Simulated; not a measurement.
# Ca4Si3: one candidate of a structure search

Aim: relax a trial structure of Ca4Si3 and see where it ends.

Method: DFT PBE, scalar-relativistic, plane waves, PAW.

### 1 The starting structure

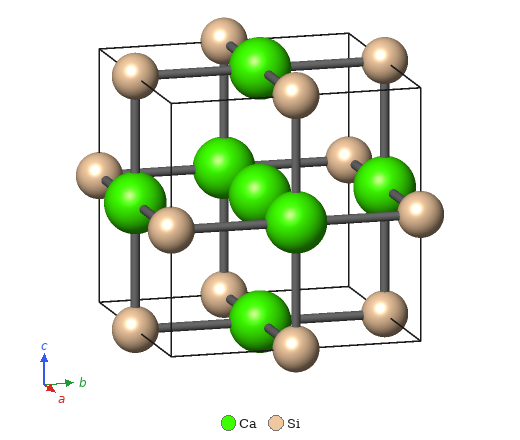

The starting structure, seen slightly off an axis (calcium green, silicon light orange). Atoms on the faces are drawn again on the opposite ones.

Structure file:

```
CELL_PARAMETERS angstrom
5.61400 0.00000 0.00000
0.00000 5.61400 0.00000
0.00000 0.00000 5.61400
ATOMIC_POSITIONS crystal
Ca 0.50000 0.50000 0.00000
Ca 0.00000 0.50000 0.50000
Ca 0.50000 0.00000 0.50000
Ca 0.50000 0.50000 0.50000
Si 0.50000 0.00000 0.00000
Si 0.00000 0.50000 0.00000
Si 0.00000 0.00000 0.50000
```

A structure generator made this guess: 4-, 6-connected net, elements by coordination (Pm-3m, No. 221). Its size is a rough estimate.

### 2 The guess as it stands, on a coarse mesh

File input.yaml:

```yaml
crystal:
  lattice:
    - [5.614, 0.0, 0.0]
    - [0.0, 5.614, 0.0]
    - [0.0, 0.0, 5.614]
  atoms:
    - { symbol: Ca, position: [0.5, 0.5, 0.0] }
    - { symbol: Ca, position: [0.0, 0.5, 0.5] }
    - { symbol: Ca, position: [0.5, 0.0, 0.5] }
    - { symbol: Ca, position: [0.5, 0.5, 0.5] }
    - { symbol: Si, position: [0.5, 0.0, 0.0] }
    - { symbol: Si, position: [0.0, 0.5, 0.0] }
    - { symbol: Si, position: [0.0, 0.0, 0.5] }
basis:
  ecutwfc: 420
kpoints:
  mp_grid: { grid: [4, 4, 4] }
hamiltonian:
  xc: pbe
scf:
  occupations: { method: gaussian, width: 0.1 }
  lower_state_search: "off"
output:
  forces: true
  stress: true
  eigenvalues: true
```

Run with:

```console
$ dft run input.yaml --threads 1 --pin off --max-ram 2560MiB --backend cpu --events-out ev --progress --plain --runs-dir out
```

The program printed, cut to the lines that bear on the results:

```text
[...]
SCF converged after 8 iterations
Free energy (F): -9168.409472 eV
[...]
E sigma→0 (E₀):  -9168.395519 eV
Entropy (-TS):   -0.027907 eV (-3.987 meV/atom)
Fermi energy:    6.706061 eV
[...]
--- Forces (eV/Å), atoms counted from 1 ---
  atom   1  Ca    -0.00000000     0.00000000     0.00000000
  atom   2  Ca     0.00000000     0.00000000     0.00000000
  atom   3  Ca    -0.00000000    -0.00000000     0.00000000
  atom   4  Ca     0.00000000     0.00000000     0.00000000
  atom   5  Si    -0.00000000    -0.00000000    -0.00000000
  atom   6  Si    -0.00000000    -0.00000000     0.00000000
  atom   7  Si    -0.00000000     0.00000000    -0.00000000
[...]
--- Stress (GPa, compression-positive) ---
        8.118324      -0.000000       0.000000
       -0.000000       8.118324       0.000000
       -0.000000       0.000000       8.118324
  P = ⅓ Tr σ = 8.1183 GPa (81.183 kbar)
--- Band table (eV; the first three rows and the last of 10) ---
[...]
```

Run time: 3.5 s. Hardware: 1 thread of Arm Neoverse V2, shared host; peak memory 0.37 GiB.

The probe gives pressure 8.1 GPa, largest force 0.00 eV/Å, gap on this mesh none (metal). A guess like this is first relaxed loosely on the coarse mesh.

### 3 Coarse relaxation

input.yaml: that of step 2 with these lines changed.

```diff
@@ -26 +26,6 @@
   eigenvalues: true
+relax:
+  adjacent_minimum: "off"
+  f_tol: 0.04
+  max_steps: 70
+  cell: { stress_tol: 0.4 }
```

Run with:

```console
$ dft run input.yaml --threads 1 --pin off --max-ram 2560MiB --backend cpu --events-out ev --progress --plain --runs-dir out
```

The program printed:

```text
Warning: RAYON_NUM_THREADS=1 ignored (pool sized by the plan → 1); use --threads N
Engine: dft, aarch64-unknown-linux-gnu
Pseudopotentials: kind: paw
Pseudopotential: Ca, paw, valence charge 10, recommended cutoff 420 eV (normal), Ca.paw
Pseudopotential: Si, paw, valence charge 4, recommended cutoff 420 eV (normal), Si.paw
Functional definition: PBE
  parameter kappa = 0.804
  parameter beta = 0.06672455060314922
  exchange = pbe_x(kappa = kappa, mu = beta*pi^2/3)
  correlation = pbe_c(beta = beta)
Crystal: 7 atoms, lattice volume = 176.936 Å³
Basis set: ecut = 420 eV, 3431 PW (Γ), exchange–correlation on 80×80×80 points (8 copies of the dense FFT grid, shifted against one another)
Bands: 33, of which v1, the nominal top of the filled ones, is band 26 counted from 1 (25 counted from 0)
Symmetry: 48 space group operations
Space group: Pm-3m (ITA 221), of the structure as read, at distance tolerance 5.6e-5 Å
k-points: 10 of 64
Non-local potential: Ca, projectors of the file, l = 0: 3, l = 1: 2, l = 2: 2
Non-local potential: Si, projectors of the file, l = 0: 2, l = 1: 2, l = 2: 2
PAW form: soft (Blöchl's): semilocal exchange-correlation on the pseudo side does not see the compensation charge
PAW one-centre angular grid: Ca, 110 points (default); XC on 64 Gauss nodes
PAW one-centre angular grid: Si, 110 points (default); XC on 64 Gauss nodes
Initial density: superposition of atomic densities (neutral atoms: chi_scale 0, normalization atom), corrected by the library's trained network
Initial wavefunctions: pseudopotential atomic-orbital guess
Functional: x = pbe(κ = 0.804, μ = 0.2195149727645171), c = pbe(β = 0.06672455060314922)
SCF iter   1: F=—  HF=-9168.446721 eV  |F-HF|=—  |Δ(HF+E_count)|=         —  Δρ=5.52e-3  dr2=2.70e-1  ethr=1.77e-3  ⟨swp⟩=7.8  Hψ=1601  notcnv=0
preconditioner: auto → Kerker (q_TF=auto, 2.225 Å⁻¹)  [metal: Δε(μ)=0.062 eV  Ē_g=3.969 eV  σ=0.100 eV  W_gap=0.33  n_scr=26 (ndim 8)  ℏωp=12.5 eV  f_vac=0.000  D(μ)=6.45/eV (n_scr^D=56)]
SCF iter   2: F=—  HF=-9168.412729 eV  |F-HF|=—  |Δ(HF+E_count)|=   3.40e-2  Δρ=1.98e-3  dr2=2.55e-2  ethr=5.19e-4  ⟨swp⟩=2.0  Hψ=468  notcnv=0  defer=8
preconditioner: auto → Resta (q_TF=auto, 2.225 Å⁻¹)  ε∞=10.5  [insulator: Δε(μ)=0.138 eV  Ē_g=4.053 eV  σ=0.100 eV  W_gap=0.53  n_scr=26 (ndim 8)  ℏωp=12.5 eV  f_vac=0.000  D(μ)=5.71/eV (n_scr^D=32)  ε∞_Penn≈10.5]
SCF iter   3: F=—  HF=-9168.409719 eV  |F-HF|=—  |Δ(HF+E_count)|=   3.01e-3  Δρ=1.04e-3  dr2=6.05e-3  ethr=4.90e-5  ⟨swp⟩=1.7  Hψ=337  notcnv=0  defer=8
SCF iter   4: F=—  HF=-9168.409230 eV  |F-HF|=—  |Δ(HF+E_count)|=   4.88e-4  Δρ=2.96e-4  dr2=4.19e-4  ethr=1.16e-5  ⟨swp⟩=2.0  Hψ=407  notcnv=0  defer=8
SCF iter   5: F=—  HF=-9168.409405 eV  |F-HF|=—  |Δ(HF+E_count)|=   1.75e-4  Δρ=1.00e-4  dr2=3.18e-5  ethr=8.07e-7  ⟨swp⟩=2.0  Hψ=401  notcnv=0  defer=8
SCF iter   6: F=—  HF=-9168.409470 eV  |F-HF|=—  |Δ(HF+E_count)|=   6.51e-5  Δρ=2.42e-5  dr2=1.42e-6  ethr=6.12e-8  ⟨swp⟩=2.0  Hψ=426  notcnv=0  defer=8
SCF iter   7: F=—  HF=-9168.409472 eV  |F-HF|=—  |Δ(HF+E_count)|=   1.66e-6  Δρ=7.37e-6  dr2=1.11e-7  ethr=2.74e-9  ⟨swp⟩=2.4  Hψ=524  notcnv=0  defer=8
SCF iter   8: F=-9168.409472 eV  HF=-9168.409472 eV  |F-HF|=1.92e-9  |Δ(HF+E_count)|=   1.03e-7  Δρ=1.48e-6  dr2=4.88e-9  ethr=1.92e-10  ⟨swp⟩=9.4  Hψ=1510  notcnv=0
SCF 1 converged in 8 iterations: F = -9168.409472 eV  dr2 = 4.88e-9
relax step   1: F+E_penalty+E_count = -9168.40947224 eV  Δ(F+E_penalty+E_count) = +0.000e0 eV  max|allowed force component| = 3.871e-28 eV/Å  Δτ_max = 0.0000 Å  P = +8.118 GPa  Ω = 176.936 Å³  (8 SCF iters, dr2 threshold 1.00e-7 eV, accepted)
Crystal: 7 atoms, lattice volume = 204.095 Å³
Basis set: ecut = 420 eV, 3911 PW (Γ), exchange–correlation on 80×80×80 points (8 copies of the dense FFT grid, shifted against one another)
Initial density: handed on by an earlier stage of this run
Initial wavefunctions: those handed on with the density
iter 1 solved again at ethr=1.86e-3 eV; its pass at ethr=3.10e-3 eV (dr2=9.65e-1 eV) is discarded
SCF iter   1: F=—  HF=-9169.428596 eV  |F-HF|=—  |Δ(HF+E_count)|=         —  Δρ=9.04e-3  dr2=9.81e-1  ethr=1.86e-3  ⟨swp⟩=1.0  Hψ=1808  notcnv=0
preconditioner: auto → LDOS  [metal: Δε(μ)=0.002 eV  Ē_g=3.955 eV  σ=0.100 eV  W_gap=0.01  n_scr=32 (ndim 8)  ℏωp=11.6 eV  f_vac=0.013  D(μ)=5.94/eV (n_scr^D=32)  β→1.0]
SCF iter   2: F=—  HF=-9169.282428 eV  |F-HF|=—  |Δ(HF+E_count)|=   1.46e-1  Δρ=3.88e-3  dr2=1.09e-1  ethr=1.86e-3  ⟨swp⟩=2.7  Hψ=527  notcnv=0  defer=1
preconditioner: auto → Kerker (q_TF=auto, 2.172 Å⁻¹)  [metal: Δε(μ)=0.063 eV  Ē_g=3.820 eV  σ=0.100 eV  W_gap=0.32  n_scr=32 (ndim 8)  ℏωp=11.6 eV  f_vac=0.006  D(μ)=8.68/eV (n_scr^D=80)  β→0.5]
SCF iter   3: F=—  HF=-9169.276640 eV  |F-HF|=—  |Δ(HF+E_count)|=   5.79e-3  Δρ=1.31e-3  dr2=6.57e-3  ethr=2.10e-4  ⟨swp⟩=2.0  Hψ=450  notcnv=0  defer=5
SCF iter   4: F=—  HF=-9169.276754 eV  |F-HF|=—  |Δ(HF+E_count)|=   1.14e-4  Δρ=4.81e-4  dr2=1.14e-3  ethr=1.26e-5  ⟨swp⟩=2.0  Hψ=427  notcnv=0  defer=6
SCF iter   5: F=—  HF=-9169.276683 eV  |F-HF|=—  |Δ(HF+E_count)|=   7.03e-5  Δρ=8.23e-5  dr2=2.22e-5  ethr=2.19e-6  ⟨swp⟩=2.0  Hψ=384  notcnv=0  defer=6
SCF iter   6: F=—  HF=-9169.276728 eV  |F-HF|=—  |Δ(HF+E_count)|=   4.44e-5  Δρ=2.87e-5  dr2=4.39e-6  ethr=4.26e-8  ⟨swp⟩=2.3  Hψ=473  notcnv=0  defer=3
SCF iter   7: F=-9169.276733 eV  HF=-9169.276732 eV  |F-HF|=3.71e-7  |Δ(HF+E_count)|=   4.52e-6  Δρ=9.52e-6  dr2=4.59e-7  ethr=1.35e-9  ⟨swp⟩=7.3  Hψ=1460  notcnv=0
SCF 2 converged in 7 iterations: F = -9169.276733 eV  dr2 = 4.59e-7
relax step   2: F+E_penalty+E_count = -9169.27673275 eV  Δ(F+E_penalty+E_count) = -8.673e-1 eV  max|allowed force component| = 1.047e-28 eV/Å  Δτ_max = 0.0000 Å  P = +2.833 GPa  Ω = 204.095 Å³  energy of the carried Pulay correction = -1.502e-3 eV  (7 SCF iters, dr2 threshold 7.00e-7 eV, accepted)
Crystal: 7 atoms, lattice volume = 222.342 Å³
Basis set: ecut = 420 eV, 4385 PW (Γ), exchange–correlation on 80×80×80 points (8 copies of the dense FFT grid, shifted against one another)
iter 1 solved again at ethr=5.94e-4 eV; its pass at ethr=3.10e-3 eV (dr2=3.09e-1 eV) is discarded
SCF iter   1: F=—  HF=-9169.525390 eV  |F-HF|=—  |Δ(HF+E_count)|=         —  Δρ=4.90e-3  dr2=3.15e-1  ethr=5.94e-4  ⟨swp⟩=1.0  Hψ=1745  notcnv=0
preconditioner: auto → LDOS  [metal: Δε(μ)=0.100 eV  Ē_g=3.796 eV  σ=0.100 eV  W_gap=0.50  n_scr=32 (ndim 8)  ℏωp=11.1 eV  f_vac=0.013  D(μ)=5.77/eV (n_scr^D=32)  β→1.0]
SCF iter   2: F=—  HF=-9169.484548 eV  |F-HF|=—  |Δ(HF+E_count)|=   4.08e-2  Δρ=3.27e-3  dr2=1.01e-1  ethr=5.94e-4  ⟨swp⟩=2.9  Hψ=557  notcnv=0  defer=1
preconditioner: auto → Kerker (q_TF=auto, 2.142 Å⁻¹)  [metal: Δε(μ)=0.037 eV  Ē_g=3.668 eV  σ=0.100 eV  W_gap=0.21  n_scr=32 (ndim 8)  ℏωp=11.1 eV  f_vac=0.008  D(μ)=8.82/eV (n_scr^D=80)  β→0.5]
SCF iter   3: F=—  HF=-9169.474495 eV  |F-HF|=—  |Δ(HF+E_count)|=   1.01e-2  Δρ=8.60e-4  dr2=2.50e-3  ethr=1.95e-4  ⟨swp⟩=2.0  Hψ=453  notcnv=0  defer=2
SCF iter   4: F=—  HF=-9169.474699 eV  |F-HF|=—  |Δ(HF+E_count)|=   2.05e-4  Δρ=3.15e-4  dr2=7.38e-4  ethr=4.80e-6  ⟨swp⟩=2.0  Hψ=433  notcnv=0  defer=2
SCF iter   5: F=—  HF=-9169.474640 eV  |F-HF|=—  |Δ(HF+E_count)|=   5.90e-5  Δρ=6.05e-5  dr2=2.02e-5  ethr=1.42e-6  ⟨swp⟩=2.0  Hψ=365  notcnv=0  defer=2
SCF iter   6: F=—  HF=-9169.474760 eV  |F-HF|=—  |Δ(HF+E_count)|=   1.19e-4  Δρ=1.80e-5  dr2=3.27e-6  ethr=3.89e-8  ⟨swp⟩=2.7  Hψ=500  notcnv=0  defer=2
SCF iter   7: F=-9169.474759 eV  HF=-9169.474759 eV  |F-HF|=8.25e-9  |Δ(HF+E_count)|=   1.14e-7  Δρ=3.82e-6  dr2=7.38e-8  ethr=1.35e-9  ⟨swp⟩=8.1  Hψ=1419  notcnv=0
SCF 3 converged in 7 iterations: F = -9169.474759 eV  dr2 = 7.38e-8
relax step   3: F+E_penalty+E_count = -9169.47475947 eV  Δ(F+E_penalty+E_count) = -1.980e-1 eV  max|allowed force component| = 5.116e-29 eV/Å  Δτ_max = 0.0000 Å  P = +0.727 GPa  Ω = 222.342 Å³  energy of the carried Pulay correction = -2.398e-3 eV  (7 SCF iters, dr2 threshold 7.00e-7 eV, accepted)
Crystal: 7 atoms, lattice volume = 229.421 Å³
Basis set: ecut = 420 eV, 4457 PW (Γ), exchange–correlation on 80×80×80 points (8 copies of the dense FFT grid, shifted against one another)
iter 1 solved again at ethr=4.92e-5 eV; its pass at ethr=3.10e-3 eV (dr2=2.56e-2 eV) is discarded
SCF iter   1: F=—  HF=-9169.495220 eV  |F-HF|=—  |Δ(HF+E_count)|=         —  Δρ=1.43e-3  dr2=2.76e-2  ethr=4.92e-5  ⟨swp⟩=1.7  Hψ=1652  notcnv=0
preconditioner: auto → LDOS  [insulator: Δε(μ)=0.103 eV  Ē_g=3.684 eV  σ=0.100 eV  W_gap=0.51  n_scr=32 (ndim 8)  ℏωp=11.0 eV  f_vac=0.011  D(μ)=7.02/eV (n_scr^D=56)  ε∞_Penn≈9.9  β→1.0]
SCF iter   2: F=—  HF=-9169.490495 eV  |F-HF|=—  |Δ(HF+E_count)|=   4.73e-3  Δρ=7.61e-4  dr2=3.88e-3  ethr=4.92e-5  ⟨swp⟩=2.0  Hψ=421  notcnv=0
preconditioner: auto → Resta (q_TF=auto, 2.130 Å⁻¹)  ε∞=10.0  [insulator: Δε(μ)=0.123 eV  Ē_g=3.656 eV  σ=0.100 eV  W_gap=0.58  n_scr=32 (ndim 8)  ℏωp=11.0 eV  f_vac=0.010  D(μ)=7.39/eV (n_scr^D=56)  ε∞_Penn≈10.0  β→0.5]
SCF iter   3: F=—  HF=-9169.490264 eV  |F-HF|=—  |Δ(HF+E_count)|=   2.31e-4  Δρ=2.64e-4  dr2=2.09e-4  ethr=7.46e-6  ⟨swp⟩=2.0  Hψ=387  notcnv=0
SCF iter   4: F=—  HF=-9169.490504 eV  |F-HF|=—  |Δ(HF+E_count)|=   2.40e-4  Δρ=7.27e-5  dr2=2.85e-5  ethr=4.01e-7  ⟨swp⟩=2.0  Hψ=418  notcnv=0
SCF iter   5: F=-9169.490503 eV  HF=-9169.490503 eV  |F-HF|=2.13e-7  |Δ(HF+E_count)|=   1.23e-6  Δρ=1.29e-5  dr2=4.45e-7  ethr=1.35e-9  ⟨swp⟩=6.1  Hψ=1670  notcnv=0
SCF 4 converged in 5 iterations: F = -9169.490503 eV  dr2 = 4.45e-7
relax step   4: F+E_penalty+E_count = -9169.49050282 eV  Δ(F+E_penalty+E_count) = -1.574e-2 eV  max|allowed force component| = 2.378e-29 eV/Å  Δτ_max = 0.0000 Å  P = +0.011 GPa  Ω = 229.421 Å³  energy of the carried Pulay correction = -2.724e-3 eV  (5 SCF iters, dr2 threshold 7.00e-7 eV, accepted)
Basis set: ecut = 420 eV, 4457 PW (Γ), exchange–correlation on 90×90×90 points (8 copies of the dense FFT grid, shifted against one another)
Initial wavefunctions: pseudopotential atomic-orbital guess (no wavefunctions were taken with the density)
iter 1 solved again at ethr=2.08e-5 eV; its pass at ethr=3.10e-3 eV (dr2=1.08e-2 eV) is discarded
SCF iter   1: F=—  HF=-9169.501081 eV  |F-HF|=—  |Δ(HF+E_count)|=         —  Δρ=1.72e-4  dr2=1.02e-5  ethr=2.08e-5  ⟨swp⟩=2.7  Hψ=2148  notcnv=0
eigensolver tolerance schedule: the retry pair's looser diagonalisation over-reported the residual by 1061.96 of it (diagonalisation noise at an unbounded share of the residual, at the tolerance the schedule requests for it); recorded, not acted on — ethr = c·dr2/N_el stays at c = 1.0e-1
preconditioner: auto → LDOS  [insulator: Δε(μ)=0.121 eV  Ē_g=3.663 eV  σ=0.100 eV  W_gap=0.59  n_scr=32 (ndim 8)  ℏωp=11.0 eV  f_vac=0.010  D(μ)=7.27/eV (n_scr^D=56)  ε∞_Penn≈10.0  β→1.0]
SCF iter   2: F=—  HF=-9169.501192 eV  |F-HF|=—  |Δ(HF+E_count)|=   1.11e-4  Δρ=2.68e-5  dr2=1.60e-6  ethr=1.96e-8  ⟨swp⟩=3.5  Hψ=764  notcnv=0
SCF iter   3: F=—  HF=-9169.501117 eV  |F-HF|=—  |Δ(HF+E_count)|=   7.52e-5  Δρ=4.49e-6  dr2=1.04e-7  ethr=3.08e-9  ⟨swp⟩=2.0  Hψ=579  notcnv=0
SCF iter   4: F=—  HF=-9169.501117 eV  |F-HF|=—  |Δ(HF+E_count)|=   3.28e-8  Δρ=1.62e-6  dr2=7.07e-9  ethr=2.00e-10  ⟨swp⟩=2.0  Hψ=391  notcnv=0
SCF iter   5: F=-9169.501117 eV  HF=-9169.501117 eV  |F-HF|=6.84e-10  |Δ(HF+E_count)|=   1.68e-9  Δρ=4.81e-7  dr2=1.17e-9  ethr=8.62e-12  ⟨swp⟩=5.7  Hψ=1197  notcnv=0
SCF 5 converged in 5 iterations: F = -9169.501117 eV  dr2 = 1.17e-9
relax step   5: F+E_penalty+E_count = -9169.50111673 eV  Δ(F+E_penalty+E_count) = -1.061e-2 eV  max|allowed force component| = 1.307e-29 eV/Å  Δτ_max = 0.0000 Å  P = +0.075 GPa  Ω = 229.421 Å³  stress off target by 7.50e-2 GPa  SCF on the basis re-selected at this cell (its energy is not comparable with the rows above)  (5 SCF iters)
basis re-selected at this cell: Δ(F+E_penalty+E_count) = -1.061e-2 eV, ΔP = +0.064 GPa vs the last step (what re-selecting the basis moved, of the pressure what is left beyond the Pulay correction that the steps carried, after the strain that the cell walked since its last selection, with what the two solves' SCF thresholds leave and, on support functions, any second-order correction that the steps lacked; it is no measure of the basis error at this ecutwfc). The dense FFT grid was sized anew with the basis: this SCF ran on 45×45×45 points, the steps before it on 40×40×40, so part of this shift can come from that change (see relax.cell in the input reference). This SCF's stress stands 7.50e-2 GPa from its target on what of the cell is left free (relax.cell.stress_tol is 4.00e-1 GPa) and its largest allowed force component is 1.31e-29 eV/Å (relax.f_tol is 4.00e-2 eV/Å): within both
SCF converged after 5 iterations
Free energy (F): -9169.501117 eV
Harris-Foulkes:  -9169.501117 eV  (|F-HF|=6.84e-10)
Internal energy: -9169.464759 eV  (E = F + TS)
E sigma→0 (E₀):  -9169.482938 eV
Entropy (-TS):   -0.036358 eV (-5.194 meV/atom)
Fermi energy:    4.477694 eV
--- Per-component energies (eV) ---
  E_band       = -684.400979
  E_kinetic    = 1220.367192
  E_local      = -3965.327036  (includes V_loc(G=0)·N_el)
  E_nonlocal   = 333.914164
  E_hartree    = 1402.266881
  E_xc         = -706.728227
  E_vxc        = -814.253300  (∫ρ·V_xc dr)
  E_paw        = -4969.539218  (= ΣΔE_a)
  E_vpaw       = -263.637231  (= ΣTr[D̂ρ^β])
  E_aug_tail   = -0.000001  (compensation charges beyond the density's cutoff)
  E_ewald      = -2484.418514
  E_smearing   = -0.036358  (= −TS)
  E_closure    = -0.000000  (closes the sum)
  Σ components = -9169.501117   (vs F -9169.501117, Δ=0.00e0)
--- Forces (eV/Å), atoms counted from 1 ---
  atom   1  Ca     0.00000000     0.00000000     0.00000000
  atom   2  Ca     0.00000000     0.00000000     0.00000000
  atom   3  Ca     0.00000000    -0.00000000     0.00000000
  atom   4  Ca     0.00000000     0.00000000     0.00000000
  atom   5  Si     0.00000000     0.00000000     0.00000000
  atom   6  Si     0.00000000     0.00000000    -0.00000000
  atom   7  Si     0.00000000    -0.00000000    -0.00000000
  max |Σ_I F_I| component: 5.57e-29 eV/Å
--- Stress (GPa, compression-positive) ---
        0.075026       0.000000       0.000000
        0.000000       0.075026       0.000000
        0.000000       0.000000       0.075026
  P = ⅓ Tr σ = 0.0750 GPa (0.750 kbar)
--- Band table (eV; the first three rows and the last of 10) ---
  k-point 0: bands = ["-37.8454", "-36.3859", "-36.3859", "-36.3854", "-18.9874", "-18.9874", "-18.9874", "-17.5643", "-17.5643", "-17.5643", "-17.3270", "-17.3270", "-17.3270", "-17.3244", "-17.3244", "-17.3244", "-2.7477", "-1.6186", "-1.6186", "3.1085", "3.1386", "3.1386", "3.1386", "4.5981", "4.5981", "4.5981", "4.8281", "4.8281", "4.8281", "5.1498", "5.1498", "5.9762", "5.9762"]
  k-point 1: bands = ["-37.8449", "-36.3866", "-36.3859", "-36.3855", "-18.9869", "-18.9869", "-18.9484", "-17.6121", "-17.5643", "-17.5643", "-17.3278", "-17.3271", "-17.3271", "-17.3252", "-17.3251", "-17.3251", "-2.5822", "-1.7662", "-1.5357", "2.5226", "3.2013", "3.2013", "3.9527", "4.0990", "4.1531", "4.1531", "4.6488", "5.3544", "5.3635", "5.4792", "5.5479", "5.5479", "5.6158"]
  k-point 2: bands = ["-37.8443", "-36.3874", "-36.3859", "-36.3855", "-18.9864", "-18.9864", "-18.9065", "-17.6629", "-17.5643", "-17.5643", "-17.3286", "-17.3273", "-17.3273", "-17.3259", "-17.3257", "-17.3257", "-2.2521", "-2.0814", "-1.4467", "2.3008", "3.2836", "3.2836", "3.6252", "3.9322", "3.9322", "4.6561", "4.7037", "4.8982", "5.3594", "5.3594", "5.4071", "5.9491", "6.5102"]
  k-point 9: bands = ["-37.8421", "-36.3874", "-36.3874", "-36.3874", "-18.9045", "-18.9045", "-18.9045", "-17.6886", "-17.6498", "-17.6498", "-17.3483", "-17.3483", "-17.3483", "-17.3091", "-17.3091", "-17.3091", "-1.6906", "-1.6906", "-1.6906", "2.2300", "2.2300", "2.2300", "2.7305", "3.7641", "4.3481", "4.3481", "4.3481", "6.0966", "6.0966", "6.1741", "6.1741", "6.1741", "6.3861"]
--- Relaxed structure (4 steps of the walk, 4 accepted, 1 SCFs on fresh bases) ---
  F+E_penalty+E_count = -9169.50111673 eV   max|allowed force component| = 1.307e-29 eV/Å   (the final SCF, on the basis selected at the relaxed cell)
  cell:  # Å, volume = 229.4207 Å³
    - [6.121777100560672, -2.3151282873154895e-33, -1.5407439555097885e-33]
    - [-2.3151282873154895e-33, 6.121777100560672, -5.135813185032629e-34]
    - [-1.5407439555097885e-33, -3.8518598887744713e-34, 6.121777100560672]
  atoms:
    - { symbol: Ca, position: [0.5, 0.5, 9.148224412294542e-35] }
    - { symbol: Ca, position: [-2.1727032979064598e-33, 0.5, 0.5] }
    - { symbol: Ca, position: [0.5, 7.3512517598426255e-34, 0.5] }
    - { symbol: Ca, position: [0.5, 0.5, 0.5] }
    - { symbol: Si, position: [0.5, 9.180896642284465e-34, 1.5153506800338712e-46] }
    - { symbol: Si, position: [6.632462698897195e-34, 0.5, 9.148224412252941e-35] }
    - { symbol: Si, position: [5.717640257680383e-34, -1.4604486829546883e-33, 0.5] }
```

Wall time 17 s (1 thread of Arm Neoverse V2, shared host); peak memory 0.43 GiB.

Step by step:

| step | E - E(step 1) (eV/cell) | largest force component (eV/Å) | pressure (GPa) | volume (Å³) |
| --- | --- | --- | --- | --- |
| 1 | 0.0000 | 0.0000 | 8.12 | 176.94 |
| 2 | -0.8673 | 0.0000 | 2.83 | 204.10 |
| 3 | -1.0653 | 0.0000 | 0.73 | 222.34 |
| 4 | -1.0810 | 0.0000 | 0.01 | 229.42 |
| 5 | -1.0916 | 0.0000 | 0.08 | 229.42 |

Step 1 is the start. Step 5 repeats the geometry before it on a plane-wave basis chosen anew for that cell, so its energy need not be comparable with the rows above.

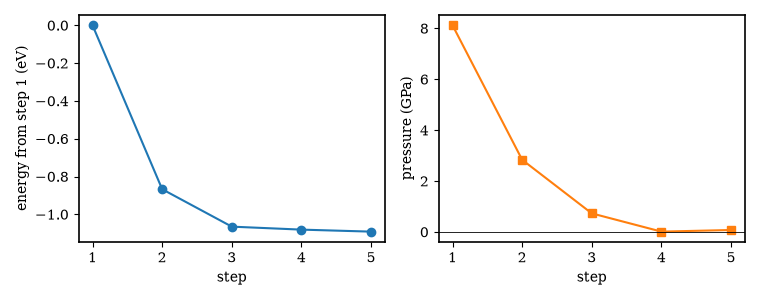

Energy and pressure along the relaxation.

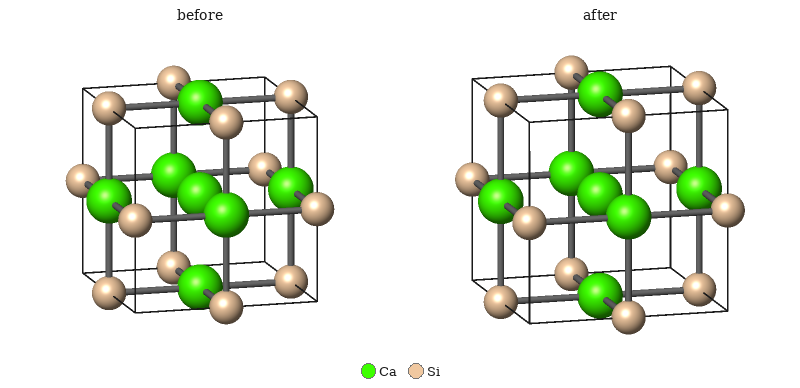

Before and after, at one scale.

|  | before | after | change |
| --- | --- | --- | --- |
| a (Å) | 5.614 | 6.122 | +9.0 % |
| b (Å) | 5.614 | 6.122 | +9.0 % |
| c (Å) | 5.614 | 6.122 | +9.0 % |
| volume (Å³/atom) | 25.28 | 32.77 | +29.7 % |
| shortest distance (Å) | 2.807 | 3.061 | +9.0 % |
| space group (0.01 Å) | Pm-3m | Pm-3m | same |

Forces and stress were held to the start's 48 operations: a distortion of lower symmetry was not tested.

(Continued in part 2 of 2.)
